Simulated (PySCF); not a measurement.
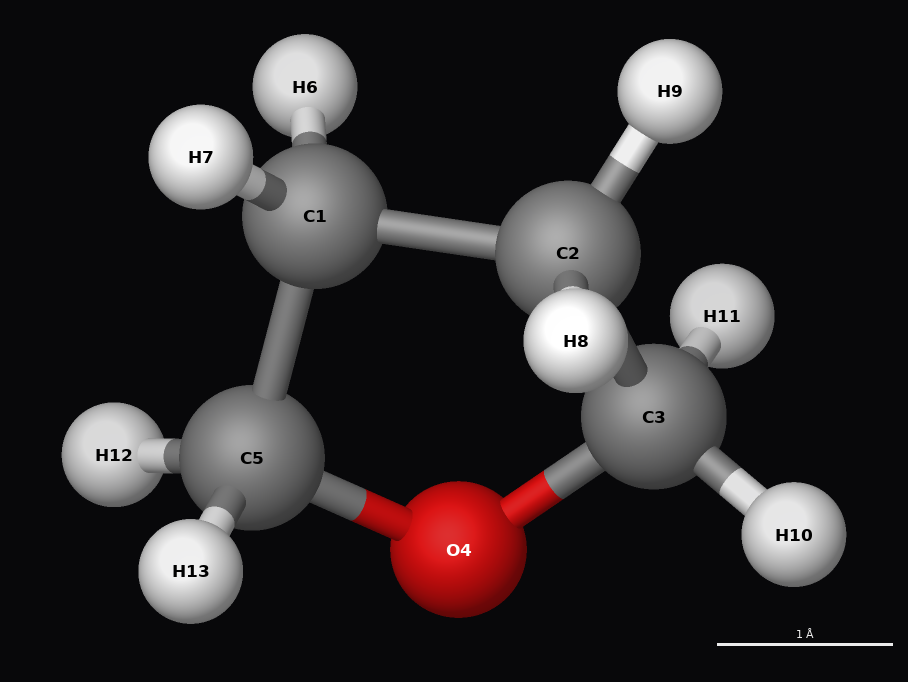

Orthographic view with a scale bar. The geometry was computed by an optimisation with PBE0-D3(BJ)/def2-SVP. No frequency run is at hand to confirm it as a minimum.

Give an XYZ file in the frame of the picture: x to the right, y up, z towards the viewer, origin at the mean of the atomic positions.

```xyz
13
C4H8O
C   -0.76   0.72   0.22
C    0.69   0.51   0.64
C    1.18  -0.43  -0.46
O    0.06  -1.19  -0.87
C   -1.12  -0.66  -0.30
H   -0.82   1.46  -0.59
H   -1.41   1.06   1.04
H    0.73   0.01   1.62
H    1.27   1.44   0.71
H    1.98  -1.10  -0.12
H    1.57   0.15  -1.32
H   -1.91  -0.65  -1.07
H   -1.47  -1.32   0.52
```

Timing: the PBE0-D3(BJ)/def2-SVP geometry optimisation behind this (13 atoms in its input) took 30 s of wall time on one thread (processor not recorded).
